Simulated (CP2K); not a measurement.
**C2H5O (ethoxy radical): UHF/STO-3G**

Aim: the vertical ionisation energy of C2H5O (ethoxy radical) at UHF/STO-3G, from 2 runs. 

The results are computed with CP2K 2026.2.

9 further runs of the same task are left out: 8 that didn't finish, 1 set aside as unsound or not needed.

**1. Starting point**

C2H5O has 8 atoms, charge 0, and is taken as a doublet. As SMILES, `CC[O]`. The coordinates come from a PBE0-D4/def2-TZVP relaxation.

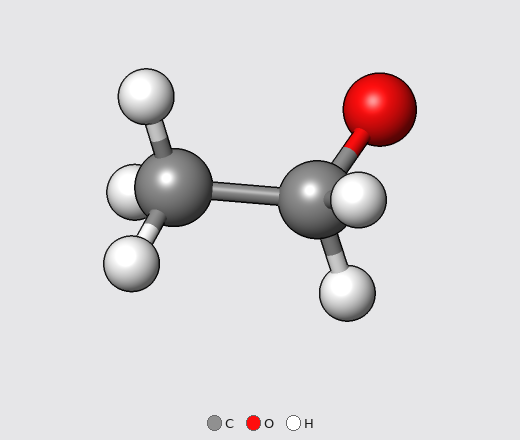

The structure, seen from a chosen angle (carbon grey, oxygen red, hydrogen white).

**2. A single-point energy at UHF/STO-3G**

The input, qs.inp:

```
&GLOBAL
 PROJECT_NAME qs
 RUN_TYPE ENERGY
 PRINT_LEVEL MEDIUM
&END GLOBAL

&FORCE_EVAL
 METHOD Quickstep
 &DFT
  BASIS_SET_FILE_NAME ./sto_3g.basis
  POTENTIAL_FILE_NAME POTENTIAL
  CHARGE 0
  MULTIPLICITY 2
  UNRESTRICTED_KOHN_SHAM T
  ! Quickstep
  &QS
   METHOD GAPW
   EPS_DEFAULT 1.0E-10
  &END QS
  ! real-space grids
  &MGRID
   CUTOFF 280
   REL_CUTOFF 50
   NGRIDS 4
  &END MGRID
  &POISSON
   PERIODIC NONE
   POISSON_SOLVER MULTIPOLE
  &END POISSON
  ! SCF settings
  &SCF
   SCF_GUESS ATOMIC
   EPS_SCF 1.0E-06
   MAX_SCF 40
   &OT ON
    MINIMIZER CG
    PRECONDITIONER FULL_SINGLE_INVERSE
    LINESEARCH 3PNT
   &END OT
   &OUTER_SCF
    EPS_SCF 1.0E-06
    MAX_SCF 10
   &END OUTER_SCF
  &END SCF
  ! functional
  &XC
   &XC_FUNCTIONAL NONE
   &END XC_FUNCTIONAL
   &HF
    FRACTION 1
    &SCREENING
     EPS_SCHWARZ 1.0E-10
     SCREEN_ON_INITIAL_P F
    &END SCREENING
    &INTERACTION_POTENTIAL
     POTENTIAL_TYPE COULOMB
    &END INTERACTION_POTENTIAL
    &MEMORY
     MAX_MEMORY 1050
    &END MEMORY
   &END HF
  &END XC
  ! extra output
  &PRINT
   &MOMENTS
    PERIODIC F
    REFERENCE COM
    MAX_MOMENT 1
   &END MOMENTS
   &MO_CUBES
    NLUMO 5
    NHOMO -1
    WRITE_CUBE F
   &END MO_CUBES
   &LOWDIN ON
   &END LOWDIN
   &HIRSHFELD OFF
   &END HIRSHFELD
  &END PRINT
 &END DFT
 ! atoms, cell and kinds
 &SUBSYS
  &CELL
   ABC [angstrom] 10.1 9.8 9.3
   PERIODIC NONE
  &END CELL
  &COORD
   UNIT bohr
   C     -0.8481091     1.1226863    -0.4998326
   C      0.7422844    -1.0593805     0.4531563
   O      3.1681258    -0.4977539     1.0582466
   H     -2.7678819     0.4975649    -0.9357924
   H     -0.0205980     1.9246861    -2.2109796
   H     -0.9558235     2.6119794     0.9235092
   H      0.7978424    -2.6356010    -0.9240761
   H     -0.1158402    -1.9639924     2.1355795
  &END COORD
  &TOPOLOGY
   &CENTER_COORDINATES
   &END CENTER_COORDINATES
  &END TOPOLOGY
  &KIND C
   BASIS_SET STO-3G
   POTENTIAL ALL
   LEBEDEV_GRID 194
   RADIAL_GRID 100
  &END KIND
  &KIND O
   BASIS_SET STO-3G
   POTENTIAL ALL
   LEBEDEV_GRID 194
   RADIAL_GRID 100
  &END KIND
  &KIND H
   BASIS_SET STO-3G
   POTENTIAL ALL
   LEBEDEV_GRID 194
   RADIAL_GRID 100
  &END KIND
 &END SUBSYS
&END FORCE_EVAL
```

On the command line:

```bash
OMP_NUM_THREADS=1 cp2k.psmp qs.inp > qs.out
```

Output:

```text
CP2K| version string:                                       CP2K version 2026.2
[...]
 GLOBAL| Method name                                                        CP2K
[...]
 GLOBAL| Run type                                                         ENERGY
[...]
 DFT| Spin unrestricted (spin-polarized) Kohn-Sham calculation               UKS
 DFT| Multiplicity                                                             2
[...]
 DFT| Charge                                                                   0
[...]
 QS| Method:                                                                GAPW
[...]
 QS| Density cutoff [a.u.]:                                                140.0
[...]
 QS| Relative density cutoff [a.u.]:                                        25.0
[...]
                             - Atoms:                                          8
[...]
                             - Spherical basis functions:                     20
[...]
 Number of electrons:                                                         13
[...]
     1 OT CG       0.64E-01    0.5     0.55627387      -144.2563554426 -1.44E+02
[...]
    37 OT CG       0.42E-01    0.3     0.00000073      -151.5359131562 -1.65E-11
  *** SCF run converged in    37 steps ***
[...]
  Overlap energy of the core charge distribution:               0.00000370930361
  Self energy of the core charge distribution:               -138.18798326031791
  Core Hamiltonian energy:                                    -16.80205400378783
  Hartree energy:                                              47.08023643990389
  Exchange-correlation energy:                                  0.00000000000000
  Hartree-Fock Exchange energy:                               -20.54531830528770
[...]
                     Mulliken Population Analysis
 #  Atom  Element  Kind  Atomic population (alpha,beta) Net charge  Spin moment
       1     C        1         3.096463     3.089015    -0.185478     0.007447
       2     C        1         2.931770     3.075005    -0.006774    -0.143235
       3     O        2         4.581545     3.552214    -0.133759     1.029332
       4     H        3         0.467052     0.469392     0.063556    -0.002341
       5     H        3         0.467336     0.468649     0.064015    -0.001314
       6     H        3         0.467256     0.468560     0.064184    -0.001304
       7     H        3         0.494114     0.438955     0.066931     0.055159
       8     H        3         0.494465     0.438211     0.067324     0.056255
 # Total charge and spin       13.000000    12.000000     0.000000     1.000000
[...]
  Dipole moment [Debye]
    X= -0.1237750E+01 Y= -0.3056920E+00 Z= -0.3016709E+00  Total=      1.3101439
[...]
 HOMO - LUMO gap [eV] :   18.181536
 ENERGY| Total FORCE_EVAL ( QS ) energy [hartree]           -151.535913156234443
[...]
```

Wall time 2.6 min (1 thread of Arm Neoverse V1, shared host); peak memory 0.51 GiB.

**3. The singlet cation**

The input, job.inp:

```
&GLOBAL
  PROJECT job
  RUN_TYPE ENERGY
  PRINT_LEVEL MEDIUM
&END GLOBAL
&FORCE_EVAL
  METHOD Quickstep
  &DFT
    BASIS_SET_FILE_NAME ./sto_3g.basis
    POTENTIAL_FILE_NAME POTENTIAL
    CHARGE 1
    MULTIPLICITY 1
    # Quickstep
    &QS
      METHOD GAPW
      EPS_DEFAULT 1.0E-10
    &END QS
    # real-space grids
    &MGRID
      CUTOFF 280
      REL_CUTOFF 50
      NGRIDS 4
    &END MGRID
    &POISSON
      PERIODIC NONE
      POISSON_SOLVER MULTIPOLE
    &END POISSON
    &SCF
      SCF_GUESS ATOMIC
      EPS_SCF 1.0E-07
      MAX_SCF 40
      &OT ON
        MINIMIZER CG
        PRECONDITIONER FULL_SINGLE_INVERSE
      &END OT
      &OUTER_SCF
        EPS_SCF 1.0E-07
        MAX_SCF 10
      &END OUTER_SCF
    &END SCF
    # functional
    &XC
      &XC_FUNCTIONAL NONE
      &END XC_FUNCTIONAL
      # exact exchange
      &HF
        FRACTION 1
        &SCREENING
          EPS_SCHWARZ 1.0E-10
          SCREEN_ON_INITIAL_P F
        &END SCREENING
        &INTERACTION_POTENTIAL
          POTENTIAL_TYPE COULOMB
        &END INTERACTION_POTENTIAL
        &MEMORY
          MAX_MEMORY 1050
        &END MEMORY
      &END HF
    &END XC
    &PRINT
      &MOMENTS
        PERIODIC F
        REFERENCE COM
        MAX_MOMENT 1
      &END MOMENTS
      &MO_CUBES
        NLUMO 3
        NHOMO -1
        WRITE_CUBE F
      &END MO_CUBES
      &LOWDIN ON
      &END LOWDIN
      &HIRSHFELD OFF
      &END HIRSHFELD
    &END PRINT
  &END DFT
  &SUBSYS
    # box in angstrom
    &CELL
      ABC [angstrom] 10.1 9.8 9.3
      PERIODIC NONE
    &END CELL
    &COORD
      C      4.495300     5.500350     4.405450
      C      5.336900     4.345650     4.909750
      O      6.620600     4.642850     5.229950
      H      3.479400     5.169550     4.174750
      H      4.933200     5.924750     3.499950
      H      4.438300     6.288450     5.158650
      H      5.366300     3.511550     4.180950
      H      4.882800     3.866950     5.800050
    &END COORD
    &KIND C
      BASIS_SET STO-3G
      POTENTIAL ALL
      LEBEDEV_GRID 194
      RADIAL_GRID 100
    &END KIND
    &KIND O
      BASIS_SET STO-3G
      POTENTIAL ALL
      LEBEDEV_GRID 194
      RADIAL_GRID 100
    &END KIND
    &KIND H
      BASIS_SET STO-3G
      POTENTIAL ALL
      LEBEDEV_GRID 194
      RADIAL_GRID 100
    &END KIND
  &END SUBSYS
&END FORCE_EVAL
```

On the command line:

```bash
OMP_NUM_THREADS=1 cp2k.psmp -i job.inp > job.out 2>&1
```

Output, cut to the lines that bear on the results:

```text
CP2K| version string:                                       CP2K version 2026.2
[...]
 GLOBAL| Method name                                                        CP2K
[...]
 GLOBAL| Run type                                                         ENERGY
[...]
 DFT| Spin restricted Kohn-Sham (RKS) calculation                            RKS
 DFT| Multiplicity                                                             1
[...]
 DFT| Charge                                                                   1
[...]
 QS| Method:                                                                GAPW
[...]
 QS| Density cutoff [a.u.]:                                                140.0
[...]
 QS| Relative density cutoff [a.u.]:                                        25.0
[...]
                             - Atoms:                                          8
[...]
                             - Spherical basis functions:                     20
[...]
 Number of electrons:                                                         24
[...]
     1 OT CG       0.80E-01    0.5     1.13560121      -142.0658088184 -1.42E+02
[...]
     2 OT CG       0.82E-02    0.2     0.00000009      -151.1558263862 -9.27E-12
  *** SCF run converged in     2 steps ***
[...]
  Overlap energy of the core charge distribution:               0.00000370930359
  Self energy of the core charge distribution:               -138.18798326031791
  Core Hamiltonian energy:                                    -18.34128749170171
  Hartree energy:                                              48.71027250747687
  Exchange-correlation energy:                                  0.00000000000000
  Hartree-Fock Exchange energy:                               -19.91401670385939
[...]
                     Mulliken Population Analysis
 #  Atom  Element  Kind  Atomic population                           Net charge
       1     C        1          6.189326                             -0.189326
       2     C        1          6.030370                             -0.030370
       3     O        2          7.649025                              0.350975
       4     H        3          0.867420                              0.132580
[...]
  Dipole moment [Debye]
    X=  0.2571527E+00 Y= -0.1993664E+01 Z=  0.5229911E+00  Total=      2.0770996
[...]
 HOMO - LUMO gap [eV] :   11.870780
 ENERGY| Total FORCE_EVAL ( QS ) energy [hartree]           -151.155826386196168
[...]
```

Run time: 2.2 min. Hardware: 1 thread of Arm Neoverse V1, shared host; peak memory 0.49 GiB.

**4. Results**

At UHF/STO-3G:

| quantity | value |
| --- | --- |
| doublet C2H5O: total energy | -151.53591 Eh |
| doublet C2H5O: dipole moment | 1.31 D |
| doublet C2H5O: HOMO energy (highest over α and β) | -8.98 eV |
| doublet C2H5O: LUMO energy (lowest over α and β) | 9.20 eV |
| doublet C2H5O: ⟨S²⟩ | 0.755 |
| singlet cation: total energy | -151.15583 Eh |
| singlet cation: HOMO energy | -19.88 eV |
| singlet cation: LUMO energy | -8.01 eV |
| singlet cation: HOMO–LUMO gap | 11.87 eV |
| vertical ionisation energy (to the singlet cation) | 10.343 eV |

**Reading.** The vertical ionisation energy comes to 10.34 eV (998 kJ/mol). Only the singlet of the ionised species was computed; a triplet could lie lower. In a minimal basis such a difference can be off by several eV, whatever the method.
